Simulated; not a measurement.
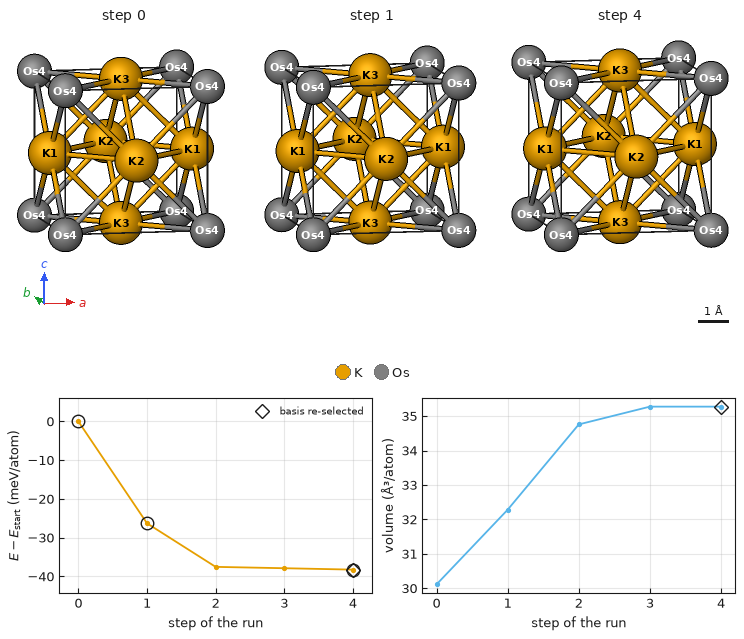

Frames of a relaxation of a crystal of K3Os (built on the Cu3Au (L1_2)_221 type), marked on the history of the run. A ball-and-stick model of the cell of the calculation, seen slightly off an axis.

Case: Cu3Au (L1_2) type (Pm-3m, No. 221).

All numbers below come from DFT PBE, scalar-relativistic, plane waves, PAW.

Input
```yaml
crystal:
  lattice:
    - [4.9386261476, 0.0, 0.0]
    - [0.0, 4.9386261476, 0.0]
    - [0.0, 0.0, 4.9386261476]
  atoms:
    - { symbol: K, position: [0.0, 0.5, 0.5] }
    - { symbol: K, position: [0.5, 0.0, 0.5] }
    - { symbol: K, position: [0.5, 0.5, 0.0] }
    - { symbol: Os, position: [0.0, 0.0, 0.0] }
basis:
  ecutwfc: 420
kpoints:
  mp_grid: { grid: [10, 10, 10] }
hamiltonian:
  xc: pbe
scf:
  occupations: { method: gaussian, width: 0.1 }
output:
  forces: true
  stress: true
  eigenvalues: true
  write_density: true
  write_potential: true
  elf: true
  volumetric_format: npy
relax:
  adjacent_minimum: "off"
  f_tol: 0.01
  max_steps: 80
  cell: { stress_tol: 0.05 }
```

Run as
```bash
dft run input.yaml --threads 1 --pin off --max-ram 2560MiB --backend cpu --events-out ev --progress --plain --runs-dir out
```

Q: Describe the path.

A: No atom moves by more than 0.005 Å relative to the cell. The volume changes by +17.1 %, with a = b = c 4.939 → 5.206 Å (+5.4 %). Near-neighbour distances that change, for instance: K1–Os4 3.492 → 3.681 Å, K1–K2 3.492 → 3.681 Å. The space group stays Pm-3m (No. 221). Over 3 accepted moves (4 points after the start) the energy falls by 38.2 meV per atom. All forces vanish by symmetry, so only the cell relaxes. Pressure: 2.65 GPa at the start and 0.04 GPa at the end. At 1 point the geometry stayed and the basis and grid were re-selected for the new cell (energy shift of 0.4 meV per atom at most each time). Energy changes below include the shifts from bases selected anew. From step 0 to 1: volume +7.2 %, energy −26.3 meV per atom. From step 1 to 4: volume +9.3 %, energy −11.9 meV per atom.

The PBE cell relaxation behind this (4 atoms in its input) needed 25 s on one thread of Intel Xeon 6975P-C (Granite Rapids), with a peak memory of 0.54 GiB. The host was shared, and the program was a development build.
